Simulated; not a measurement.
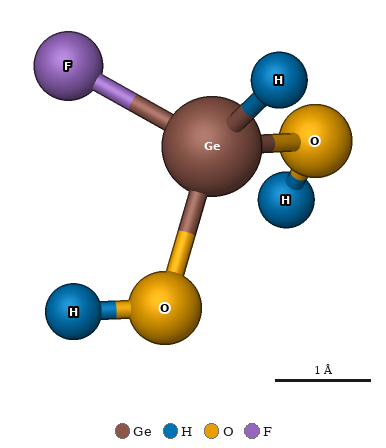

Figure 1. The starting structure (ball-and-stick view, seen at a tilt). Sticks mark near contacts. Bond lengths as drawn: F–Ge 1.77 Å, Ge–H 1.54 Å, Ge–O 1.78 to 1.79 Å and H–O 0.98 Å.

Molecular dynamics, with input and output: GeH3O2F (part 1 of 3)

- system: GeH3O2F
- method: RKS revPBE-D4/def2-SVP

It belongs to a series of runs on one base structure; here: dynamics from the start.

## What the program printed
```
Engine: dft, x86_64-unknown-linux-gnu
Functional definition: revPBE
  parameter kappa = 1.245
  parameter beta = 0.06672455060314922
  exchange = pbe_x(kappa = kappa, mu = beta*pi^2/3)
  correlation = pbe_c(beta = beta)
959 factors; their error is unknown
mean field evaluation 1: about -63350.1696 eV, gradient 8.1e1 eV
mean field evaluation 2: about -63298.2770 eV, gradient 1.8e2 eV
mean field evaluation 4: about -63360.6457 eV, gradient 1.7e1 eV
mean field evaluation 8: about -63361.1269 eV, gradient 2.3e-1 eV
mean field evaluation 16: about -63361.0733 eV, gradient 2.6e-5 eV
mean field -63361.07333893 eV, -2328.4764975275 hartree, gradient 2.6e-5 eV, S^2 0.000000; 0 other end points of the search recorded, 0 dependent functions left out
the calculation of the forces begins
reference -63361.07337520 eV, -2328.4764988605 hartree; 30, 30 occupied and 59, 59 virtual orbitals, 959 factors
md step     0: t =     0.00 fs  T =   100.0 K  F+E_penalty+E_count = -63361.40720994 eV  E_kin = 0.064630 eV  conserved = -63361.34257995 eV  (26 SCF iters)
these checks for a lower state are left out or cut short: starts, cluster_reference, orbital_swaps, neighbouring_geometries, increment
959 factors; their error is unknown
mean field -63361.07317223 eV, -2328.4764914016 hartree, gradient 1.9e-5 eV, S^2 0.000000; 0 other end points of the search recorded, 0 dependent functions left out
the calculation of the forces begins
reference -63361.07320848 eV, -2328.4764927337 hartree; 30, 30 occupied and 59, 59 virtual orbitals, 959 factors
md step     1: t =     0.25 fs  T =    99.8 K  F+E_penalty+E_count = -63361.40707512 eV  E_kin = 0.064496 eV  conserved = -63361.34257960 eV  (23 SCF iters)
[... from here on the SCF iterations and repeated set-up lines of each step are left out, up to the last step ...]
md step     2: t =     0.50 fs  T =    99.2 K  F+E_penalty+E_count = -63361.40670229 eV  E_kin = 0.064122 eV  conserved = -63361.34258002 eV  (23 SCF iters)
md step     3: t =     0.75 fs  T =    98.3 K  F+E_penalty+E_count = -63361.40610582 eV  E_kin = 0.063526 eV  conserved = -63361.34258016 eV  (23 SCF iters)
md step     4: t =     1.00 fs  T =    97.1 K  F+E_penalty+E_count = -63361.40530721 eV  E_kin = 0.062727 eV  conserved = -63361.34258005 eV  (23 SCF iters)
md step     5: t =     1.25 fs  T =    95.5 K  F+E_penalty+E_count = -63361.40433322 eV  E_kin = 0.061753 eV  conserved = -63361.34258008 eV  (23 SCF iters)
md step     6: t =     1.50 fs  T =    93.8 K  F+E_penalty+E_count = -63361.40321331 eV  E_kin = 0.060633 eV  conserved = -63361.34258019 eV  (22 SCF iters)
md step     7: t =     1.75 fs  T =    91.9 K  F+E_penalty+E_count = -63361.40197727 eV  E_kin = 0.059397 eV  conserved = -63361.34258013 eV  (22 SCF iters)
md step     8: t =     2.00 fs  T =    89.9 K  F+E_penalty+E_count = -63361.40065278 eV  E_kin = 0.058073 eV  conserved = -63361.34258012 eV  (23 SCF iters)
md step     9: t =     2.25 fs  T =    87.7 K  F+E_penalty+E_count = -63361.39926343 eV  E_kin = 0.056683 eV  conserved = -63361.34258017 eV  (22 SCF iters)
md step    10: t =     2.50 fs  T =    85.5 K  F+E_penalty+E_count = -63361.39782729 eV  E_kin = 0.055247 eV  conserved = -63361.34258015 eV  (23 SCF iters)
md step    11: t =     2.75 fs  T =    83.2 K  F+E_penalty+E_count = -63361.39635646 eV  E_kin = 0.053776 eV  conserved = -63361.34258014 eV  (23 SCF iters)
md step    12: t =     3.00 fs  T =    80.9 K  F+E_penalty+E_count = -63361.39485726 eV  E_kin = 0.052277 eV  conserved = -63361.34258013 eV  (23 SCF iters)
md step    13: t =     3.25 fs  T =    78.5 K  F+E_penalty+E_count = -63361.39333116 eV  E_kin = 0.050751 eV  conserved = -63361.34258020 eV  (23 SCF iters)
md step    14: t =     3.50 fs  T =    76.1 K  F+E_penalty+E_count = -63361.39177615 eV  E_kin = 0.049196 eV  conserved = -63361.34258019 eV  (23 SCF iters)
md step    15: t =     3.75 fs  T =    73.7 K  F+E_penalty+E_count = -63361.39018875 eV  E_kin = 0.047609 eV  conserved = -63361.34258012 eV  (23 SCF iters)
md step    16: t =     4.00 fs  T =    71.2 K  F+E_penalty+E_count = -63361.38856559 eV  E_kin = 0.045985 eV  conserved = -63361.34258018 eV  (22 SCF iters)
md step    17: t =     4.25 fs  T =    68.6 K  F+E_penalty+E_count = -63361.38690507 eV  E_kin = 0.044325 eV  conserved = -63361.34258017 eV  (22 SCF iters)
md step    18: t =     4.50 fs  T =    66.0 K  F+E_penalty+E_count = -63361.38520855 eV  E_kin = 0.042628 eV  conserved = -63361.34258007 eV  (22 SCF iters)
md step    19: t =     4.75 fs  T =    63.3 K  F+E_penalty+E_count = -63361.38348079 eV  E_kin = 0.040901 eV  conserved = -63361.34258006 eV  (22 SCF iters)
md step    20: t =     5.00 fs  T =    60.6 K  F+E_penalty+E_count = -63361.38173041 eV  E_kin = 0.039150 eV  conserved = -63361.34258009 eV  (22 SCF iters)
md step    21: t =     5.25 fs  T =    57.9 K  F+E_penalty+E_count = -63361.37996875 eV  E_kin = 0.037389 eV  conserved = -63361.34257998 eV  (23 SCF iters)
md step    22: t =     5.50 fs  T =    55.1 K  F+E_penalty+E_count = -63361.37820942 eV  E_kin = 0.035629 eV  conserved = -63361.34258004 eV  (27 SCF iters)
md step    23: t =     5.75 fs  T =    52.4 K  F+E_penalty+E_count = -63361.37646681 eV  E_kin = 0.033887 eV  conserved = -63361.34258003 eV  (23 SCF iters)
md step    24: t =     6.00 fs  T =    49.8 K  F+E_penalty+E_count = -63361.37475481 eV  E_kin = 0.032175 eV  conserved = -63361.34257994 eV  (22 SCF iters)
md step    25: t =     6.25 fs  T =    47.2 K  F+E_penalty+E_count = -63361.37308548 eV  E_kin = 0.030506 eV  conserved = -63361.34257998 eV  (23 SCF iters)
md step    26: t =     6.50 fs  T =    44.7 K  F+E_penalty+E_count = -63361.37146799 eV  E_kin = 0.028888 eV  conserved = -63361.34257997 eV  (23 SCF iters)
md step    27: t =     6.75 fs  T =    42.3 K  F+E_penalty+E_count = -63361.36990789 eV  E_kin = 0.027328 eV  conserved = -63361.34257992 eV  (23 SCF iters)
md step    28: t =     7.00 fs  T =    40.0 K  F+E_penalty+E_count = -63361.36840697 eV  E_kin = 0.025827 eV  conserved = -63361.34257991 eV  (23 SCF iters)
md step    29: t =     7.25 fs  T =    37.7 K  F+E_penalty+E_count = -63361.36696340 eV  E_kin = 0.024383 eV  conserved = -63361.34257990 eV  (23 SCF iters)
md step    30: t =     7.50 fs  T =    35.6 K  F+E_penalty+E_count = -63361.36557249 eV  E_kin = 0.022993 eV  conserved = -63361.34257990 eV  (23 SCF iters)
md step    31: t =     7.75 fs  T =    33.5 K  F+E_penalty+E_count = -63361.36422794 eV  E_kin = 0.021648 eV  conserved = -63361.34257986 eV  (20 SCF iters)
md step    32: t =     8.00 fs  T =    31.5 K  F+E_penalty+E_count = -63361.36292317 eV  E_kin = 0.020343 eV  conserved = -63361.34257986 eV  (19 SCF iters)
md step    33: t =     8.25 fs  T =    29.5 K  F+E_penalty+E_count = -63361.36165300 eV  E_kin = 0.019073 eV  conserved = -63361.34257991 eV  (20 SCF iters)
md step    34: t =     8.50 fs  T =    27.6 K  F+E_penalty+E_count = -63361.36041523 eV  E_kin = 0.017835 eV  conserved = -63361.34257985 eV  (20 SCF iters)
md step    35: t =     8.75 fs  T =    25.7 K  F+E_penalty+E_count = -63361.35921199 eV  E_kin = 0.016632 eV  conserved = -63361.34257986 eV  (20 SCF iters)
md step    36: t =     9.00 fs  T =    23.9 K  F+E_penalty+E_count = -63361.35805071 eV  E_kin = 0.015471 eV  conserved = -63361.34257993 eV  (20 SCF iters)
md step    37: t =     9.25 fs  T =    22.2 K  F+E_penalty+E_count = -63361.35694453 eV  E_kin = 0.014365 eV  conserved = -63361.34257987 eV  (20 SCF iters)
md step    38: t =     9.50 fs  T =    20.6 K  F+E_penalty+E_count = -63361.35591201 eV  E_kin = 0.013332 eV  conserved = -63361.34257982 eV  (20 SCF iters)
md step    39: t =     9.75 fs  T =    19.2 K  F+E_penalty+E_count = -63361.35497642 eV  E_kin = 0.012397 eV  conserved = -63361.34257990 eV  (20 SCF iters)
md step    40: t =    10.00 fs  T =    17.9 K  F+E_penalty+E_count = -63361.35416380 eV  E_kin = 0.011584 eV  conserved = -63361.34257985 eV  (20 SCF iters)
md step    41: t =    10.25 fs  T =    16.9 K  F+E_penalty+E_count = -63361.35350118 eV  E_kin = 0.010921 eV  conserved = -63361.34257987 eV  (19 SCF iters)
md step    42: t =    10.50 fs  T =    16.1 K  F+E_penalty+E_count = -63361.35301409 eV  E_kin = 0.010434 eV  conserved = -63361.34257993 eV  (19 SCF iters)
md step    43: t =    10.75 fs  T =    15.7 K  F+E_penalty+E_count = -63361.35272417 eV  E_kin = 0.010144 eV  conserved = -63361.34257992 eV  (19 SCF iters)
md step    44: t =    11.00 fs  T =    15.6 K  F+E_penalty+E_count = -63361.35264704 eV  E_kin = 0.010067 eV  conserved = -63361.34257994 eV  (19 SCF iters)
md step    45: t =    11.25 fs  T =    15.8 K  F+E_penalty+E_count = -63361.35279065 eV  E_kin = 0.010211 eV  conserved = -63361.34257995 eV  (19 SCF iters)
md step    46: t =    11.50 fs  T =    16.4 K  F+E_penalty+E_count = -63361.35315427 eV  E_kin = 0.010574 eV  conserved = -63361.34257998 eV  (20 SCF iters)
md step    47: t =    11.75 fs  T =    17.2 K  F+E_penalty+E_count = -63361.35372852 eV  E_kin = 0.011149 eV  conserved = -63361.34257999 eV  (20 SCF iters)
md step    48: t =    12.00 fs  T =    18.4 K  F+E_penalty+E_count = -63361.35449605 eV  E_kin = 0.011916 eV  conserved = -63361.34257996 eV  (20 SCF iters)
md step    49: t =    12.25 fs  T =    19.9 K  F+E_penalty+E_count = -63361.35543302 eV  E_kin = 0.012853 eV  conserved = -63361.34258003 eV  (28 SCF iters)
md step    50: t =    12.50 fs  T =    21.6 K  F+E_penalty+E_count = -63361.35651123 eV  E_kin = 0.013931 eV  conserved = -63361.34258003 eV  (20 SCF iters)
md step    51: t =    12.75 fs  T =    23.4 K  F+E_penalty+E_count = -63361.35770041 eV  E_kin = 0.015120 eV  conserved = -63361.34257997 eV  (20 SCF iters)
md step    52: t =    13.00 fs  T =    25.4 K  F+E_penalty+E_count = -63361.35897061 eV  E_kin = 0.016391 eV  conserved = -63361.34258006 eV  (21 SCF iters)
md step    53: t =    13.25 fs  T =    27.4 K  F+E_penalty+E_count = -63361.36029433 eV  E_kin = 0.017714 eV  conserved = -63361.34258005 eV  (22 SCF iters)
md step    54: t =    13.50 fs  T =    29.5 K  F+E_penalty+E_count = -63361.36164821 eV  E_kin = 0.019068 eV  conserved = -63361.34258004 eV  (22 SCF iters)
md step    55: t =    13.75 fs  T =    31.6 K  F+E_penalty+E_count = -63361.36301380 eV  E_kin = 0.020434 eV  conserved = -63361.34258012 eV  (22 SCF iters)
md step    56: t =    14.00 fs  T =    33.7 K  F+E_penalty+E_count = -63361.36437827 eV  E_kin = 0.021798 eV  conserved = -63361.34258011 eV  (22 SCF iters)
md step    57: t =    14.25 fs  T =    35.8 K  F+E_penalty+E_count = -63361.36573387 eV  E_kin = 0.023154 eV  conserved = -63361.34258005 eV  (23 SCF iters)
md step    58: t =    14.50 fs  T =    37.9 K  F+E_penalty+E_count = -63361.36707712 eV  E_kin = 0.024497 eV  conserved = -63361.34258008 eV  (23 SCF iters)
md step    59: t =    14.75 fs  T =    40.0 K  F+E_penalty+E_count = -63361.36840758 eV  E_kin = 0.025828 eV  conserved = -63361.34258003 eV  (23 SCF iters)
md step    60: t =    15.00 fs  T =    42.0 K  F+E_penalty+E_count = -63361.36972637 eV  E_kin = 0.027146 eV  conserved = -63361.34258000 eV  (23 SCF iters)
md step    61: t =    15.25 fs  T =    44.0 K  F+E_penalty+E_count = -63361.37103466 eV  E_kin = 0.028455 eV  conserved = -63361.34258002 eV  (23 SCF iters)
md step    62: t =    15.50 fs  T =    46.0 K  F+E_penalty+E_count = -63361.37233237 eV  E_kin = 0.029752 eV  conserved = -63361.34258002 eV  (23 SCF iters)
md step    63: t =    15.75 fs  T =    48.0 K  F+E_penalty+E_count = -63361.37361718 eV  E_kin = 0.031037 eV  conserved = -63361.34258004 eV  (23 SCF iters)
md step    64: t =    16.00 fs  T =    50.0 K  F+E_penalty+E_count = -63361.37488407 eV  E_kin = 0.032304 eV  conserved = -63361.34258000 eV  (23 SCF iters)
md step    65: t =    16.25 fs  T =    51.9 K  F+E_penalty+E_count = -63361.37612510 eV  E_kin = 0.033545 eV  conserved = -63361.34258000 eV  (23 SCF iters)
md step    66: t =    16.50 fs  T =    53.8 K  F+E_penalty+E_count = -63361.37732997 eV  E_kin = 0.034750 eV  conserved = -63361.34258007 eV  (22 SCF iters)
md step    67: t =    16.75 fs  T =    55.6 K  F+E_penalty+E_count = -63361.37848684 eV  E_kin = 0.035907 eV  conserved = -63361.34257999 eV  (23 SCF iters)
md step    68: t =    17.00 fs  T =    57.3 K  F+E_penalty+E_count = -63361.37958356 eV  E_kin = 0.037004 eV  conserved = -63361.34258000 eV  (23 SCF iters)
md step    69: t =    17.25 fs  T =    58.8 K  F+E_penalty+E_count = -63361.38060908 eV  E_kin = 0.038029 eV  conserved = -63361.34258010 eV  (23 SCF iters)
md step    70: t =    17.50 fs  T =    60.3 K  F+E_penalty+E_count = -63361.38155493 eV  E_kin = 0.038975 eV  conserved = -63361.34257999 eV  (23 SCF iters)
md step    71: t =    17.75 fs  T =    61.6 K  F+E_penalty+E_count = -63361.38241642 eV  E_kin = 0.039836 eV  conserved = -63361.34258001 eV  (23 SCF iters)
md step    72: t =    18.00 fs  T =    62.8 K  F+E_penalty+E_count = -63361.38319360 eV  E_kin = 0.040613 eV  conserved = -63361.34258012 eV  (23 SCF iters)
md step    73: t =    18.25 fs  T =    63.9 K  F+E_penalty+E_count = -63361.38389168 eV  E_kin = 0.041312 eV  conserved = -63361.34258001 eV  (22 SCF iters)
md step    74: t =    18.50 fs  T =    64.9 K  F+E_penalty+E_count = -63361.38452079 eV  E_kin = 0.041941 eV  conserved = -63361.34258003 eV  (27 SCF iters)
md step    75: t =    18.75 fs  T =    65.8 K  F+E_penalty+E_count = -63361.38509518 eV  E_kin = 0.042515 eV  conserved = -63361.34258012 eV  (21 SCF iters)
md step    76: t =    19.00 fs  T =    66.6 K  F+E_penalty+E_count = -63361.38563167 eV  E_kin = 0.043052 eV  conserved = -63361.34258004 eV  (22 SCF iters)
md step    77: t =    19.25 fs  T =    67.4 K  F+E_penalty+E_count = -63361.38614780 eV  E_kin = 0.043568 eV  conserved = -63361.34258006 eV  (22 SCF iters)
md step    78: t =    19.50 fs  T =    68.2 K  F+E_penalty+E_count = -63361.38665955 eV  E_kin = 0.044079 eV  conserved = -63361.34258005 eV  (23 SCF iters)
md step    79: t =    19.75 fs  T =    69.0 K  F+E_penalty+E_count = -63361.38717927 eV  E_kin = 0.044599 eV  conserved = -63361.34258001 eV  (23 SCF iters)
md step    80: t =    20.00 fs  T =    69.8 K  F+E_penalty+E_count = -63361.38771355 eV  E_kin = 0.045134 eV  conserved = -63361.34258001 eV  (23 SCF iters)
md step    81: t =    20.25 fs  T =    70.7 K  F+E_penalty+E_count = -63361.38826201 eV  E_kin = 0.045682 eV  conserved = -63361.34257999 eV  (22 SCF iters)
md step    82: t =    20.50 fs  T =    71.5 K  F+E_penalty+E_count = -63361.38881653 eV  E_kin = 0.046237 eV  conserved = -63361.34258001 eV  (23 SCF iters)
md step    83: t =    20.75 fs  T =    72.4 K  F+E_penalty+E_count = -63361.38936169 eV  E_kin = 0.046782 eV  conserved = -63361.34257999 eV  (23 SCF iters)
md step    84: t =    21.00 fs  T =    73.2 K  F+E_penalty+E_count = -63361.38987577 eV  E_kin = 0.047296 eV  conserved = -63361.34257991 eV  (24 SCF iters)
md step    85: t =    21.25 fs  T =    73.9 K  F+E_penalty+E_count = -63361.39033264 eV  E_kin = 0.047753 eV  conserved = -63361.34257998 eV  (24 SCF iters)
md step    86: t =    21.50 fs  T =    74.5 K  F+E_penalty+E_count = -63361.39070428 eV  E_kin = 0.048124 eV  conserved = -63361.34257996 eV  (24 SCF iters)
md step    87: t =    21.75 fs  T =    74.9 K  F+E_penalty+E_count = -63361.39096335 eV  E_kin = 0.048384 eV  conserved = -63361.34257984 eV  (24 SCF iters)
md step    88: t =    22.00 fs  T =    75.1 K  F+E_penalty+E_count = -63361.39108589 eV  E_kin = 0.048506 eV  conserved = -63361.34257995 eV  (24 SCF iters)
md step    89: t =    22.25 fs  T =    75.0 K  F+E_penalty+E_count = -63361.39105358 eV  E_kin = 0.048474 eV  conserved = -63361.34257992 eV  (24 SCF iters)
md step    90: t =    22.50 fs  T =    74.7 K  F+E_penalty+E_count = -63361.39085537 eV  E_kin = 0.048276 eV  conserved = -63361.34257978 eV  (24 SCF iters)
md step    91: t =    22.75 fs  T =    74.1 K  F+E_penalty+E_count = -63361.39048842 eV  E_kin = 0.047909 eV  conserved = -63361.34257988 eV  (24 SCF iters)
md step    92: t =    23.00 fs  T =    73.3 K  F+E_penalty+E_count = -63361.38995823 eV  E_kin = 0.047378 eV  conserved = -63361.34257986 eV  (24 SCF iters)
md step    93: t =    23.25 fs  T =    72.3 K  F+E_penalty+E_count = -63361.38927779 eV  E_kin = 0.046698 eV  conserved = -63361.34257974 eV  (24 SCF iters)
md step    94: t =    23.50 fs  T =    71.0 K  F+E_penalty+E_count = -63361.38846637 eV  E_kin = 0.045887 eV  conserved = -63361.34257986 eV  (24 SCF iters)
md step    95: t =    23.75 fs  T =    69.6 K  F+E_penalty+E_count = -63361.38754755 eV  E_kin = 0.044968 eV  conserved = -63361.34257985 eV  (24 SCF iters)
md step    96: t =    24.00 fs  T =    68.0 K  F+E_penalty+E_count = -63361.38654710 eV  E_kin = 0.043967 eV  conserved = -63361.34257976 eV  (24 SCF iters)
md step    97: t =    24.25 fs  T =    66.4 K  F+E_penalty+E_count = -63361.38549092 eV  E_kin = 0.042911 eV  conserved = -63361.34257984 eV  (24 SCF iters)
md step    98: t =    24.50 fs  T =    64.7 K  F+E_penalty+E_count = -63361.38440252 eV  E_kin = 0.041823 eV  conserved = -63361.34257945 eV  (27 SCF iters)
md step    99: t =    24.75 fs  T =    63.0 K  F+E_penalty+E_count = -63361.38330309 eV  E_kin = 0.040724 eV  conserved = -63361.34257940 eV  (23 SCF iters)
md step   100: t =    25.00 fs  T =    61.3 K  F+E_penalty+E_count = -63361.38220804 eV  E_kin = 0.039629 eV  conserved = -63361.34257943 eV  (23 SCF iters)
md step   101: t =    25.25 fs  T =    59.6 K  F+E_penalty+E_count = -63361.38112796 eV  E_kin = 0.038549 eV  conserved = -63361.34257939 eV  (20 SCF iters)
md step   102: t =    25.50 fs  T =    58.0 K  F+E_penalty+E_count = -63361.38006868 eV  E_kin = 0.037489 eV  conserved = -63361.34257942 eV  (20 SCF iters)
md step   103: t =    25.75 fs  T =    56.4 K  F+E_penalty+E_count = -63361.37903159 eV  E_kin = 0.036452 eV  conserved = -63361.34257940 eV  (20 SCF iters)
```

Run time: the revPBE-D4/def2-SVP dynamics run behind this (7 atoms in its input) needed 6.4 min on 2 threads of AMD EPYC (Zen 3), with a peak memory of 0.13 GiB. The command was `dft run input.yaml --threads 2 --pin off --max-ram 3072MiB --backend cpu --events-out ev --progress --plain --runs-dir out`. The host was shared, so the time is rough. The program was a development build.
